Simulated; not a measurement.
# Molecular dynamics, with input and output: ZnSiH6O2 (part 1 of 4)

- system: ZnSiH6O2
- method: RKS LDA/def2-SVP

It belongs to a series of runs on one base structure; here: dynamics from the highest image of the converged band.

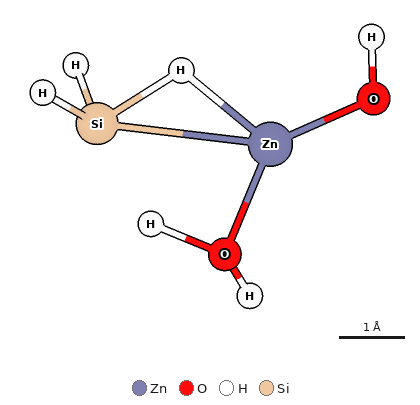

Fig. 1: The input geometry (ball-and-stick view, seen at a tilt). Sticks mark near contacts.

The input:
```yaml
crystal:
  periodic: [false, false, false]
  atoms:
    - { symbol: Zn, position_ang: [-0.364598, 0.087115, -0.987419] }
    - { symbol: O, position_ang: [-1.061092, -1.450747, -0.170125] }
    - { symbol: O, position_ang: [-0.645019, 0.98193, -2.48347] }
    - { symbol: H, position_ang: [-0.442847, -1.196304, 0.899239] }
    - { symbol: Si, position_ang: [0.811906, -0.071986, 1.479064] }
    - { symbol: H, position_ang: [-2.018873, -1.660376, -0.168007] }
    - { symbol: H, position_ang: [-0.049603, 1.748227, -2.574467] }
    - { symbol: H, position_ang: [2.296527, -0.336463, 1.612631] }
    - { symbol: H, position_ang: [0.53274, 1.164613, 2.30743] }
    - { symbol: H, position_ang: [0.940757, 0.733993, 0.085122] }
basis:
  gaussian: { orbitals: def2-SVP }
hamiltonian:
  xc: lda
md:
  timestep: 0.5
  n_steps: 200
  ensemble: nve
  temperature: 300.0
  initial_velocities: maxwell_boltzmann
  seed: 4601
```

Launch command:
```bash
dft run input.yaml --threads 2 --pin off --max-ram 3072MiB --backend cpu --events-out ev --progress --plain --runs-dir out
```

What the program printed:
```
Engine: dft, x86_64-unknown-linux-gnu
Functional definition: SPW92
  exchange = slater_x
  correlation = pw_c
1188 factors; their error is unknown
mean field evaluation 1: about -60320.0824 eV, gradient 9.5e1 eV
mean field evaluation 2: about -60183.7481 eV, gradient 2.4e2 eV
mean field evaluation 4: about -60333.7102 eV, gradient 2.7e1 eV
mean field evaluation 8: about -60334.7727 eV, gradient 3.1e-1 eV
mean field evaluation 16: about -60334.7053 eV, gradient 8.2e-4 eV
mean field -60334.70534795 eV, -2217.2595252051 hartree, gradient 6.4e-5 eV, S^2 0.000000; 0 other end points of the search recorded, 0 dependent functions left out
the calculation of the forces begins
reference -60334.70539451 eV, -2217.2595269162 hartree; 33, 33 occupied and 74, 74 virtual orbitals, 1188 factors
md step     0: t =     0.00 fs  T =   300.0 K  F+E_penalty+E_count = -60334.70534795 eV  E_kin = 0.310224 eV  conserved = -60334.39512395 eV  (28 SCF iters)
these checks for a lower state are left out or cut short: starts, cluster_reference, orbital_swaps, neighbouring_geometries, increment
1188 factors; their error is unknown
mean field -60334.70167145 eV, -2217.2593900960 hartree, gradient 8.7e-6 eV, S^2 0.000000; 0 other end points of the search recorded, 0 dependent functions left out
the calculation of the forces begins
reference -60334.70171796 eV, -2217.2593918055 hartree; 33, 33 occupied and 74, 74 virtual orbitals, 1188 factors
md step     1: t =     0.50 fs  T =   296.5 K  F+E_penalty+E_count = -60334.70167145 eV  E_kin = 0.306557 eV  conserved = -60334.39511417 eV  (31 SCF iters)
[... from here on the SCF iterations and repeated set-up lines of each step are left out, up to the last step ...]
md step     2: t =     1.00 fs  T =   285.7 K  F+E_penalty+E_count = -60334.69040133 eV  E_kin = 0.295400 eV  conserved = -60334.39500086 eV  (31 SCF iters)
md step     3: t =     1.50 fs  T =   269.5 K  F+E_penalty+E_count = -60334.67347658 eV  E_kin = 0.278662 eV  conserved = -60334.39481462 eV  (31 SCF iters)
md step     4: t =     2.00 fs  T =   250.8 K  F+E_penalty+E_count = -60334.65395925 eV  E_kin = 0.259350 eV  conserved = -60334.39460969 eV  (31 SCF iters)
md step     5: t =     2.50 fs  T =   232.8 K  F+E_penalty+E_count = -60334.63518156 eV  E_kin = 0.240738 eV  conserved = -60334.39444331 eV  (31 SCF iters)
md step     6: t =     3.00 fs  T =   218.1 K  F+E_penalty+E_count = -60334.61985422 eV  E_kin = 0.225500 eV  conserved = -60334.39435468 eV  (31 SCF iters)
md step     7: t =     3.50 fs  T =   208.0 K  F+E_penalty+E_count = -60334.60945925 eV  E_kin = 0.215105 eV  conserved = -60334.39435404 eV  (31 SCF iters)
md step     8: t =     4.00 fs  T =   202.8 K  F+E_penalty+E_count = -60334.60408926 eV  E_kin = 0.209663 eV  conserved = -60334.39442597 eV  (31 SCF iters)
md step     9: t =     4.50 fs  T =   201.3 K  F+E_penalty+E_count = -60334.60269281 eV  E_kin = 0.208154 eV  conserved = -60334.39453847 eV  (31 SCF iters)
md step    10: t =     5.00 fs  T =   202.0 K  F+E_penalty+E_count = -60334.60357028 eV  E_kin = 0.208915 eV  conserved = -60334.39465552 eV  (31 SCF iters)
md step    11: t =     5.50 fs  T =   203.3 K  F+E_penalty+E_count = -60334.60492810 eV  E_kin = 0.210180 eV  conserved = -60334.39474825 eV  (31 SCF iters)
md step    12: t =     6.00 fs  T =   203.6 K  F+E_penalty+E_count = -60334.60532278 eV  E_kin = 0.210521 eV  conserved = -60334.39480202 eV  (31 SCF iters)
md step    13: t =     6.50 fs  T =   202.2 K  F+E_penalty+E_count = -60334.60388228 eV  E_kin = 0.209063 eV  conserved = -60334.39481923 eV  (31 SCF iters)
md step    14: t =     7.00 fs  T =   198.7 K  F+E_penalty+E_count = -60334.60027552 eV  E_kin = 0.205463 eV  conserved = -60334.39481301 eV  (31 SCF iters)
md step    15: t =     7.50 fs  T =   193.1 K  F+E_penalty+E_count = -60334.59451427 eV  E_kin = 0.199716 eV  conserved = -60334.39479805 eV  (31 SCF iters)
md step    16: t =     8.00 fs  T =   185.6 K  F+E_penalty+E_count = -60334.58673829 eV  E_kin = 0.191958 eV  conserved = -60334.39478065 eV  (31 SCF iters)
md step    17: t =     8.50 fs  T =   176.4 K  F+E_penalty+E_count = -60334.57713414 eV  E_kin = 0.182379 eV  conserved = -60334.39475557 eV  (31 SCF iters)
md step    18: t =     9.00 fs  T =   165.7 K  F+E_penalty+E_count = -60334.56603841 eV  E_kin = 0.171330 eV  conserved = -60334.39470874 eV  (29 SCF iters)
md step    19: t =     9.50 fs  T =   154.3 K  F+E_penalty+E_count = -60334.55415024 eV  E_kin = 0.159520 eV  conserved = -60334.39463072 eV  (31 SCF iters)
md step    20: t =    10.00 fs  T =   143.3 K  F+E_penalty+E_count = -60334.54266768 eV  E_kin = 0.148139 eV  conserved = -60334.39452835 eV  (31 SCF iters)
md step    21: t =    10.50 fs  T =   134.2 K  F+E_penalty+E_count = -60334.53317835 eV  E_kin = 0.138753 eV  conserved = -60334.39442581 eV  (31 SCF iters)
md step    22: t =    11.00 fs  T =   128.5 K  F+E_penalty+E_count = -60334.52727441 eV  E_kin = 0.132918 eV  conserved = -60334.39435605 eV  (31 SCF iters)
md step    23: t =    11.50 fs  T =   127.4 K  F+E_penalty+E_count = -60334.52604428 eV  E_kin = 0.131702 eV  conserved = -60334.39434221 eV  (31 SCF iters)
md step    24: t =    12.00 fs  T =   130.9 K  F+E_penalty+E_count = -60334.52971461 eV  E_kin = 0.135330 eV  conserved = -60334.39438470 eV  (31 SCF iters)
md step    25: t =    12.50 fs  T =   138.5 K  F+E_penalty+E_count = -60334.53763997 eV  E_kin = 0.143179 eV  conserved = -60334.39446125 eV  (31 SCF iters)
md step    26: t =    13.00 fs  T =   149.0 K  F+E_penalty+E_count = -60334.54863067 eV  E_kin = 0.154088 eV  conserved = -60334.39454271 eV  (31 SCF iters)
md step    27: t =    13.50 fs  T =   161.3 K  F+E_penalty+E_count = -60334.56140747 eV  E_kin = 0.166801 eV  conserved = -60334.39460655 eV  (31 SCF iters)
md step    28: t =    14.00 fs  T =   174.4 K  F+E_penalty+E_count = -60334.57495488 eV  E_kin = 0.180308 eV  conserved = -60334.39464692 eV  (31 SCF iters)
md step    29: t =    14.50 fs  T =   187.6 K  F+E_penalty+E_count = -60334.58863559 eV  E_kin = 0.193965 eV  conserved = -60334.39467054 eV  (31 SCF iters)
md step    30: t =    15.00 fs  T =   200.6 K  F+E_penalty+E_count = -60334.60208769 eV  E_kin = 0.207395 eV  conserved = -60334.39469243 eV  (31 SCF iters)
md step    31: t =    15.50 fs  T =   213.0 K  F+E_penalty+E_count = -60334.61499597 eV  E_kin = 0.220269 eV  conserved = -60334.39472680 eV  (31 SCF iters)
md step    32: t =    16.00 fs  T =   224.4 K  F+E_penalty+E_count = -60334.62687183 eV  E_kin = 0.232092 eV  conserved = -60334.39478008 eV  (31 SCF iters)
md step    33: t =    16.50 fs  T =   234.1 K  F+E_penalty+E_count = -60334.63696058 eV  E_kin = 0.242117 eV  conserved = -60334.39484332 eV  (31 SCF iters)
md step    34: t =    17.00 fs  T =   241.3 K  F+E_penalty+E_count = -60334.64436840 eV  E_kin = 0.249475 eV  conserved = -60334.39489388 eV  (31 SCF iters)
md step    35: t =    17.50 fs  T =   245.1 K  F+E_penalty+E_count = -60334.64840547 eV  E_kin = 0.253502 eV  conserved = -60334.39490321 eV  (31 SCF iters)
md step    36: t =    18.00 fs  T =   245.8 K  F+E_penalty+E_count = -60334.64902489 eV  E_kin = 0.254174 eV  conserved = -60334.39485054 eV  (31 SCF iters)
md step    37: t =    18.50 fs  T =   244.1 K  F+E_penalty+E_count = -60334.64713438 eV  E_kin = 0.252396 eV  conserved = -60334.39473791 eV  (29 SCF iters)
md step    38: t =    19.00 fs  T =   241.7 K  F+E_penalty+E_count = -60334.64454688 eV  E_kin = 0.249949 eV  conserved = -60334.39459827 eV  (30 SCF iters)
md step    39: t =    19.50 fs  T =   240.8 K  F+E_penalty+E_count = -60334.64346440 eV  E_kin = 0.248977 eV  conserved = -60334.39448690 eV  (30 SCF iters)
md step    40: t =    20.00 fs  T =   242.9 K  F+E_penalty+E_count = -60334.64563364 eV  E_kin = 0.251177 eV  conserved = -60334.39445647 eV  (29 SCF iters)
md step    41: t =    20.50 fs  T =   248.5 K  F+E_penalty+E_count = -60334.65154306 eV  E_kin = 0.257014 eV  conserved = -60334.39452940 eV  (30 SCF iters)
md step    42: t =    21.00 fs  T =   256.6 K  F+E_penalty+E_count = -60334.66007796 eV  E_kin = 0.265394 eV  conserved = -60334.39468388 eV  (30 SCF iters)
md step    43: t =    21.50 fs  T =   265.0 K  F+E_penalty+E_count = -60334.66884552 eV  E_kin = 0.273983 eV  conserved = -60334.39486301 eV  (30 SCF iters)
md step    44: t =    22.00 fs  T =   270.8 K  F+E_penalty+E_count = -60334.67503103 eV  E_kin = 0.280028 eV  conserved = -60334.39500298 eV  (30 SCF iters)
md step    45: t =    22.50 fs  T =   272.0 K  F+E_penalty+E_count = -60334.67637702 eV  E_kin = 0.281317 eV  conserved = -60334.39506047 eV  (30 SCF iters)
md step    46: t =    23.00 fs  T =   267.7 K  F+E_penalty+E_count = -60334.67186738 eV  E_kin = 0.276842 eV  conserved = -60334.39502584 eV  (30 SCF iters)
md step    47: t =    23.50 fs  T =   258.2 K  F+E_penalty+E_count = -60334.66190082 eV  E_kin = 0.266980 eV  conserved = -60334.39492068 eV  (30 SCF iters)
md step    48: t =    24.00 fs  T =   244.9 K  F+E_penalty+E_count = -60334.64798401 eV  E_kin = 0.253200 eV  conserved = -60334.39478359 eV  (30 SCF iters)
md step    49: t =    24.50 fs  T =   229.7 K  F+E_penalty+E_count = -60334.63214239 eV  E_kin = 0.237487 eV  conserved = -60334.39465552 eV  (30 SCF iters)
md step    50: t =    25.00 fs  T =   214.4 K  F+E_penalty+E_count = -60334.61628705 eV  E_kin = 0.221720 eV  conserved = -60334.39456696 eV  (30 SCF iters)
md step    51: t =    25.50 fs  T =   200.4 K  F+E_penalty+E_count = -60334.60174759 eV  E_kin = 0.207220 eV  conserved = -60334.39452751 eV  (30 SCF iters)
md step    52: t =    26.00 fs  T =   188.2 K  F+E_penalty+E_count = -60334.58911401 eV  E_kin = 0.194589 eV  conserved = -60334.39452526 eV  (30 SCF iters)
md step    53: t =    26.50 fs  T =   177.8 K  F+E_penalty+E_count = -60334.57841400 eV  E_kin = 0.183880 eV  conserved = -60334.39453373 eV  (30 SCF iters)
md step    54: t =    27.00 fs  T =   169.2 K  F+E_penalty+E_count = -60334.56952294 eV  E_kin = 0.174999 eV  conserved = -60334.39452427 eV  (30 SCF iters)
md step    55: t =    27.50 fs  T =   162.6 K  F+E_penalty+E_count = -60334.56259664 eV  E_kin = 0.168114 eV  conserved = -60334.39448253 eV  (31 SCF iters)
md step    56: t =    28.00 fs  T =   158.5 K  F+E_penalty+E_count = -60334.55828063 eV  E_kin = 0.163862 eV  conserved = -60334.39441904 eV  (31 SCF iters)
md step    57: t =    28.50 fs  T =   157.8 K  F+E_penalty+E_count = -60334.55754439 eV  E_kin = 0.163178 eV  conserved = -60334.39436594 eV  (29 SCF iters)
md step    58: t =    29.00 fs  T =   161.3 K  F+E_penalty+E_count = -60334.56118651 eV  E_kin = 0.166825 eV  conserved = -60334.39436121 eV  (31 SCF iters)
md step    59: t =    29.50 fs  T =   169.1 K  F+E_penalty+E_count = -60334.56925596 eV  E_kin = 0.174828 eV  conserved = -60334.39442759 eV  (31 SCF iters)
md step    60: t =    30.00 fs  T =   180.0 K  F+E_penalty+E_count = -60334.58071173 eV  E_kin = 0.186153 eV  conserved = -60334.39455878 eV  (31 SCF iters)
md step    61: t =    30.50 fs  T =   192.3 K  F+E_penalty+E_count = -60334.59352425 eV  E_kin = 0.198802 eV  conserved = -60334.39472190 eV  (31 SCF iters)
md step    62: t =    31.00 fs  T =   203.4 K  F+E_penalty+E_count = -60334.60518059 eV  E_kin = 0.210307 eV  conserved = -60334.39487387 eV  (31 SCF iters)
md step    63: t =    31.50 fs  T =   211.2 K  F+E_penalty+E_count = -60334.61335825 eV  E_kin = 0.218380 eV  conserved = -60334.39497812 eV  (31 SCF iters)
md step    64: t =    32.00 fs  T =   214.2 K  F+E_penalty+E_count = -60334.61650359 eV  E_kin = 0.221488 eV  conserved = -60334.39501512 eV  (31 SCF iters)
md step    65: t =    32.50 fs  T =   211.9 K  F+E_penalty+E_count = -60334.61414391 eV  E_kin = 0.219160 eV  conserved = -60334.39498377 eV  (30 SCF iters)
md step    66: t =    33.00 fs  T =   205.0 K  F+E_penalty+E_count = -60334.60689305 eV  E_kin = 0.211994 eV  conserved = -60334.39489951 eV  (30 SCF iters)
md step    67: t =    33.50 fs  T =   194.8 K  F+E_penalty+E_count = -60334.59619631 eV  E_kin = 0.201408 eV  conserved = -60334.39478838 eV  (30 SCF iters)
md step    68: t =    34.00 fs  T =   183.0 K  F+E_penalty+E_count = -60334.58391753 eV  E_kin = 0.189239 eV  conserved = -60334.39467816 eV  (30 SCF iters)
md step    69: t =    34.50 fs  T =   171.5 K  F+E_penalty+E_count = -60334.57190303 eV  E_kin = 0.177313 eV  conserved = -60334.39458972 eV  (30 SCF iters)
md step    70: t =    35.00 fs  T =   161.6 K  F+E_penalty+E_count = -60334.56165374 eV  E_kin = 0.167122 eV  conserved = -60334.39453175 eV  (30 SCF iters)
md step    71: t =    35.50 fs  T =   154.4 K  F+E_penalty+E_count = -60334.55419182 eV  E_kin = 0.159691 eV  conserved = -60334.39450041 eV  (30 SCF iters)
md step    72: t =    36.00 fs  T =   150.5 K  F+E_penalty+E_count = -60334.55013040 eV  E_kin = 0.155648 eV  conserved = -60334.39448230 eV  (30 SCF iters)
md step    73: t =    36.50 fs  T =   150.3 K  F+E_penalty+E_count = -60334.54987636 eV  E_kin = 0.155412 eV  conserved = -60334.39446450 eV  (30 SCF iters)
md step    74: t =    37.00 fs  T =   154.1 K  F+E_penalty+E_count = -60334.55381407 eV  E_kin = 0.159369 eV  conserved = -60334.39444524 eV  (30 SCF iters)
md step    75: t =    37.50 fs  T =   162.3 K  F+E_penalty+E_count = -60334.56230259 eV  E_kin = 0.167861 eV  conserved = -60334.39444120 eV  (30 SCF iters)
md step    76: t =    38.00 fs  T =   175.0 K  F+E_penalty+E_count = -60334.57539791 eV  E_kin = 0.180917 eV  conserved = -60334.39448123 eV  (30 SCF iters)
md step    77: t =    38.50 fs  T =   191.3 K  F+E_penalty+E_count = -60334.59241034 eV  E_kin = 0.197824 eV  conserved = -60334.39458643 eV  (30 SCF iters)
md step    78: t =    39.00 fs  T =   209.7 K  F+E_penalty+E_count = -60334.61159742 eV  E_kin = 0.216848 eV  conserved = -60334.39474903 eV  (30 SCF iters)
md step    79: t =    39.50 fs  T =   227.6 K  F+E_penalty+E_count = -60334.63029923 eV  E_kin = 0.235370 eV  conserved = -60334.39492900 eV  (30 SCF iters)
md step    80: t =    40.00 fs  T =   242.3 K  F+E_penalty+E_count = -60334.64557742 eV  E_kin = 0.250509 eV  conserved = -60334.39506839 eV  (30 SCF iters)
md step    81: t =    40.50 fs  T =   251.4 K  F+E_penalty+E_count = -60334.65511168 eV  E_kin = 0.259991 eV  conserved = -60334.39512063 eV  (30 SCF iters)
md step    82: t =    41.00 fs  T =   254.2 K  F+E_penalty+E_count = -60334.65793146 eV  E_kin = 0.262860 eV  conserved = -60334.39507141 eV  (30 SCF iters)
md step    83: t =    41.50 fs  T =   251.2 K  F+E_penalty+E_count = -60334.65466419 eV  E_kin = 0.259724 eV  conserved = -60334.39494052 eV  (30 SCF iters)
md step    84: t =    42.00 fs  T =   244.1 K  F+E_penalty+E_count = -60334.64723925 eV  E_kin = 0.252468 eV  conserved = -60334.39477166 eV  (30 SCF iters)
md step    85: t =    42.50 fs  T =   235.6 K  F+E_penalty+E_count = -60334.63821738 eV  E_kin = 0.243603 eV  conserved = -60334.39461418 eV  (30 SCF iters)
md step    86: t =    43.00 fs  T =   227.8 K  F+E_penalty+E_count = -60334.63003609 eV  E_kin = 0.235533 eV  conserved = -60334.39450320 eV  (30 SCF iters)
md step    87: t =    43.50 fs  T =   222.4 K  F+E_penalty+E_count = -60334.62445118 eV  E_kin = 0.230000 eV  conserved = -60334.39445148 eV  (31 SCF iters)
md step    88: t =    44.00 fs  T =   220.4 K  F+E_penalty+E_count = -60334.62232274 eV  E_kin = 0.227873 eV  conserved = -60334.39444989 eV  (31 SCF iters)
md step    89: t =    44.50 fs  T =   221.7 K  F+E_penalty+E_count = -60334.62374187 eV  E_kin = 0.229266 eV  conserved = -60334.39447624 eV  (31 SCF iters)
md step    90: t =    45.00 fs  T =   226.1 K  F+E_penalty+E_count = -60334.62836111 eV  E_kin = 0.233853 eV  conserved = -60334.39450849 eV  (31 SCF iters)
md step    91: t =    45.50 fs  T =   233.2 K  F+E_penalty+E_count = -60334.63572633 eV  E_kin = 0.241190 eV  conserved = -60334.39453665 eV  (30 SCF iters)
md step    92: t =    46.00 fs  T =   242.6 K  F+E_penalty+E_count = -60334.64542516 eV  E_kin = 0.250856 eV  conserved = -60334.39456916 eV  (30 SCF iters)
md step    93: t =    46.50 fs  T =   253.7 K  F+E_penalty+E_count = -60334.65695769 eV  E_kin = 0.262328 eV  conserved = -60334.39462961 eV  (30 SCF iters)
md step    94: t =    47.00 fs  T =   265.6 K  F+E_penalty+E_count = -60334.66938783 eV  E_kin = 0.274647 eV  conserved = -60334.39474083 eV  (30 SCF iters)
md step    95: t =    47.50 fs  T =   276.7 K  F+E_penalty+E_count = -60334.68101042 eV  E_kin = 0.286105 eV  conserved = -60334.39490513 eV  (30 SCF iters)
md step    96: t =    48.00 fs  T =   284.6 K  F+E_penalty+E_count = -60334.68934879 eV  E_kin = 0.294260 eV  conserved = -60334.39508831 eV  (30 SCF iters)
md step    97: t =    48.50 fs  T =   286.7 K  F+E_penalty+E_count = -60334.69170494 eV  E_kin = 0.296482 eV  conserved = -60334.39522253 eV  (29 SCF iters)
md step    98: t =    49.00 fs  T =   281.4 K  F+E_penalty+E_count = -60334.68619555 eV  E_kin = 0.290962 eV  conserved = -60334.39523315 eV  (30 SCF iters)
md step    99: t =    49.50 fs  T =   268.6 K  F+E_penalty+E_count = -60334.67286730 eV  E_kin = 0.277789 eV  conserved = -60334.39507872 eV  (30 SCF iters)
md step   100: t =    50.00 fs  T =   251.0 K  F+E_penalty+E_count = -60334.65429524 eV  E_kin = 0.259512 eV  conserved = -60334.39478282 eV  (30 SCF iters)
md step   101: t =    50.50 fs  T =   232.8 K  F+E_penalty+E_count = -60334.63518334 eV  E_kin = 0.240746 eV  conserved = -60334.39443783 eV  (30 SCF iters)
md step   102: t =    51.00 fs  T =   219.3 K  F+E_penalty+E_count = -60334.62092775 eV  E_kin = 0.226758 eV  conserved = -60334.39417021 eV  (30 SCF iters)
md step   103: t =    51.50 fs  T =   214.3 K  F+E_penalty+E_count = -60334.61569455 eV  E_kin = 0.221617 eV  conserved = -60334.39407790 eV  (30 SCF iters)
md step   104: t =    52.00 fs  T =   219.3 K  F+E_penalty+E_count = -60334.62093381 eV  E_kin = 0.226751 eV  conserved = -60334.39418278 eV  (30 SCF iters)
md step   105: t =    52.50 fs  T =   232.7 K  F+E_penalty+E_count = -60334.63503819 eV  E_kin = 0.240610 eV  conserved = -60334.39442771 eV  (30 SCF iters)
md step   106: t =    53.00 fs  T =   250.9 K  F+E_penalty+E_count = -60334.65419646 eV  E_kin = 0.259481 eV  conserved = -60334.39471507 eV  (30 SCF iters)
md step   107: t =    53.50 fs  T =   269.7 K  F+E_penalty+E_count = -60334.67388960 eV  E_kin = 0.278937 eV  conserved = -60334.39495245 eV  (30 SCF iters)
md step   108: t =    54.00 fs  T =   285.5 K  F+E_penalty+E_count = -60334.69033125 eV  E_kin = 0.295249 eV  conserved = -60334.39508257 eV  (30 SCF iters)
```

Time and hardware: the LDA/def2-SVP dynamics run behind this (10 atoms in its input) needed 91 s of wall time on 2 threads of AMD EPYC 9R45 (Zen 5), with a peak memory of 0.16 GiB. The host was shared, so the time is rough. The program was a development build.
